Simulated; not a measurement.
Consider SnAuCl5.

Input file:

```
crystal:
  lattice:
    - [4.5210766457, 0.0, 0.0]
    - [0.0, 4.5210766457, 0.0]
    - [0.0, 0.0, 7.2479326197]
  atoms:
    - { symbol: Sn, position: [0.5, 0.5, 0.0] }
    - { symbol: Au, position: [0.0, 0.0, 0.5] }
    - { symbol: Cl, position: [0.0, 0.5, 0.2891594463] }
    - { symbol: Cl, position: [0.0, 0.5, 0.7108405537] }
    - { symbol: Cl, position: [0.5, 0.0, 0.2891594463] }
    - { symbol: Cl, position: [0.5, 0.0, 0.7108405537] }
    - { symbol: Cl, position: [0.0, 0.0, 0.0] }
kpoints:
  mp_grid: { grid: [6, 6, 4] }
hamiltonian:
  xc: r2scan
  dispersion: rvv10
scf:
  occupations: { method: fermi_dirac, width: 0.03 }
relax:
  f_tol: 0.01
  cell: {}
  max_steps: 120
output:
  write_density: true
  write_potential: true
  elf: true
  volumetric_format: npy
```

Run with:

```sh
dft run input.yaml --threads 4 --pin off --max-ram 4608MiB --backend cpu --events-out ev --progress --plain --runs-dir out
```

Below, planes, directions and counts refer to the conventional cell (a = 4.51 Å, b = 4.51 Å, c = 7.49 Å, α = 90.00°, β = 90.00°, γ = 90.00°).

The fields are those of the run's last geometry, not of the input's.

Space group P4/mmm; a cell that goes back to a database of computed crystals (as listed there, or changed since), not necessarily the ambient phase; started from the MgPPd5-123 prototype, which need not be the ambient phase.

These are results of an electronic-structure code, DFT, r2SCAN+rVV10, plane waves, PAW, not measurements.

### What will maps of the valence pseudo-density and electron localisation function show?

Au–Cl (2.73 Å): the density is about 0.3 e/Å³ at the midpoint; the ELF peaks at about 0.85 in the valence shell of Cl, 0.8 Å from its nucleus, and drops to about 0.15 between the two atoms.
Sn–Cl (3.15 Å): ρ is about 0.13 e/Å³ halfway; the ELF is about 0.15 at the midpoint: no localised pair shows between them.

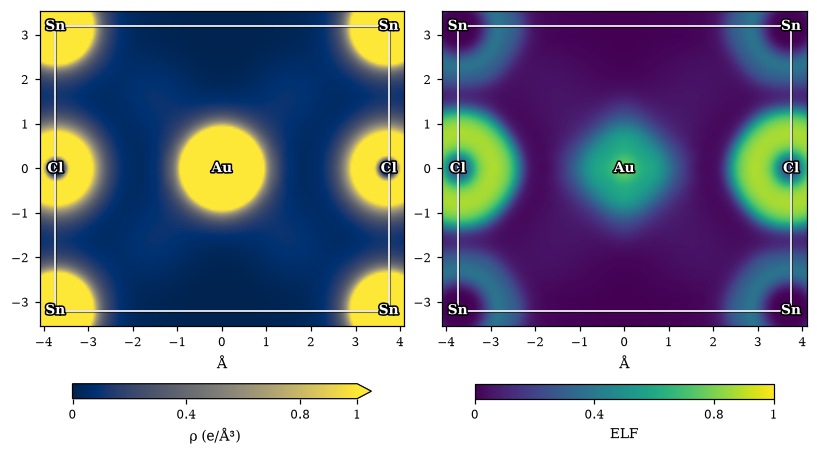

Computed valence pseudo-density and electron localisation function on the (110) plane of the conventional cell, in this order. 

Core electrons are frozen (PAW), and the valence fields are smoothed inside the atomic spheres.

Timing: the r2SCAN+rVV10 relaxation behind this (7 atoms in its input) took 70 s (wall time) on 4 threads of Arm Neoverse V1, with a peak memory of 1.1 GiB. The host was shared with other jobs. The program was a development build.
